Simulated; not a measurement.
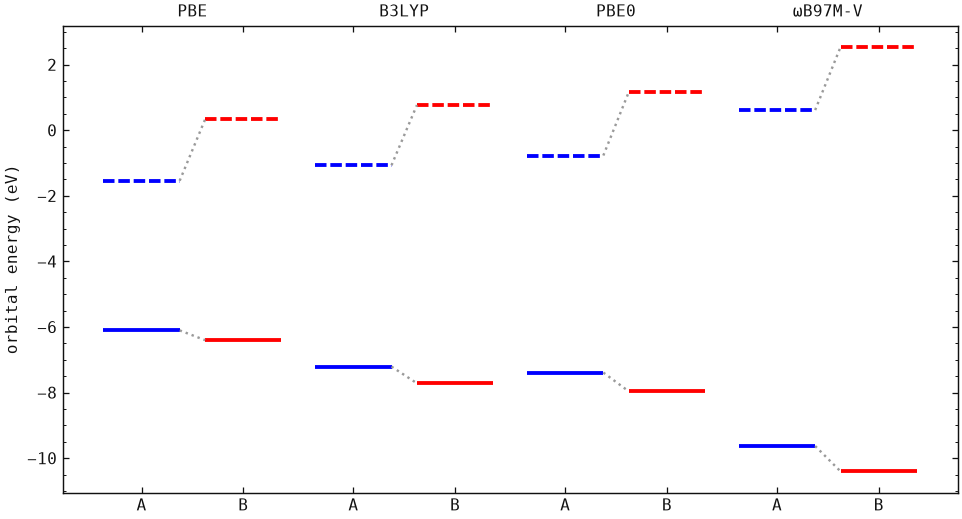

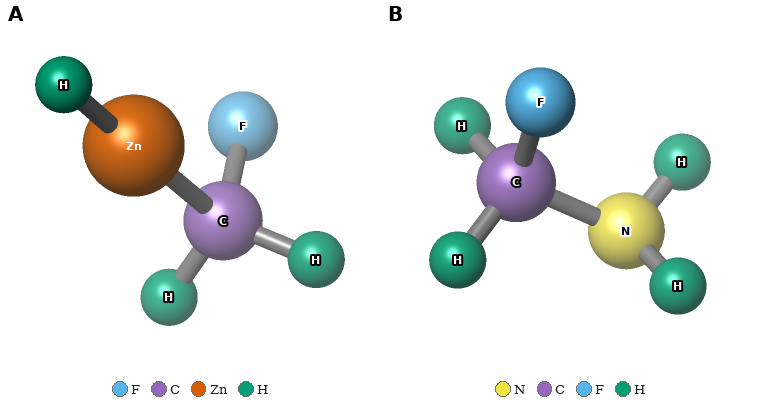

One change: A, CH₃FZn (SMILES F[CH2][ZnH]), becomes B, CH₄FN (SMILES NCF). ZnH on C is replaced by NH₂. HOMO (solid) and LUMO (dashed) computed in def2-TZVPP at PBE0-D4/def2-TZVP geometries, both minima by their frequencies, gas phase. Empty levels above zero depend strongly on the basis.

**What does the change do to HOMO and LUMO?**

PBE: the HOMO falls by 0.30 eV, the LUMO rises by 1.87 eV, and the separation goes from 4.56 to 6.73 eV. B3LYP: the HOMO falls by 0.51 eV, the LUMO rises by 1.84 eV, and the separation goes from 6.14 to 8.49 eV. PBE0: the HOMO falls by 0.57 eV, the LUMO rises by 1.93 eV, and the separation goes from 6.62 to 9.13 eV. ωB97M-V: the HOMO falls by 0.77 eV, the LUMO rises by 1.92 eV, and the separation goes from 10.25 to 12.95 eV.

**Do the functionals agree on the effect?**

They agree on the direction for both levels; the HOMO shift lies between −0.77 and −0.30 eV and the LUMO shift between 1.84 and 1.93 eV, while the separations themselves differ by up to 6.2 eV between functionals.
